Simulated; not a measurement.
## Random rock-salt alloy of CaS and PbS (64 atoms): a reference run and its variants

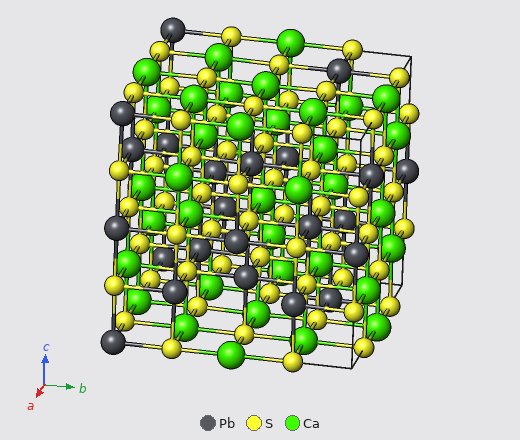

The cell (lead dark grey, sulfur yellow, calcium green). Some periodic images of atoms are drawn too.

The cell holds 64 atoms: 12 Pb, 32 S and 20 Ca. Its edges and angles: a = 11.565 Å, b = 11.565 Å, c = 11.565 Å, α = 90.0°, β = 90.0°, γ = 90.0°. It derives from CaS (rock-salt) and PbS, repeated 2×2×2. Rock-salt CaS, 2 x 2 x 2 conventional cells, 12 of 32 Ca sites given to Pb at random (x = 0.375), lattice by Vegard's rule (a = 5.782 Å); not relaxed, displaced by a Gaussian of 0.02 Å.

Geometry: as in the input.

Reference run: Kohn-Sham DFT, PBE, PAW (set soft_2), plane waves, cutoff 420 eV, Γ point, gaussian smearing of 0.025 eV.

```
r.m.s. force component                           : 0.2823 eV/Å
pressure                                         : 2.346 GPa
gap (highest filled to lowest empty level) : 1.823 eV
SCF cycles                                       : 8
time                                             : 17 s on 4 threads of Arm Neoverse V2, shared host
```

Variants, in no order:
A. k-mesh 2×2×2
B. cutoff 500 eV
C. dispersion D3(BJ)+ATM

Q: Order the variants from the smallest to the largest r.m.s. change of the forces.

B, C, A.

| variant | Δ force, r.m.s. (meV/Å) | share of r.m.s. force (%) |
| --- | --- | --- |
| B. cutoff 500 eV | 0.067 | 0.0236 |
| C. dispersion D3(BJ)+ATM | 1.28 | 0.455 |
| A. k-mesh 2×2×2 | 39.4 | 14.0 |

[Logs are printed without paths, hosts, clocks, repeated set-up lines and the standing remarks that a program may print on its own settings, such as how far it seeks lower states.]

[Hosts, paths, dates, database ids (printed as entryN), source tags and the programs' standing remarks are cut or masked in the printed files.]
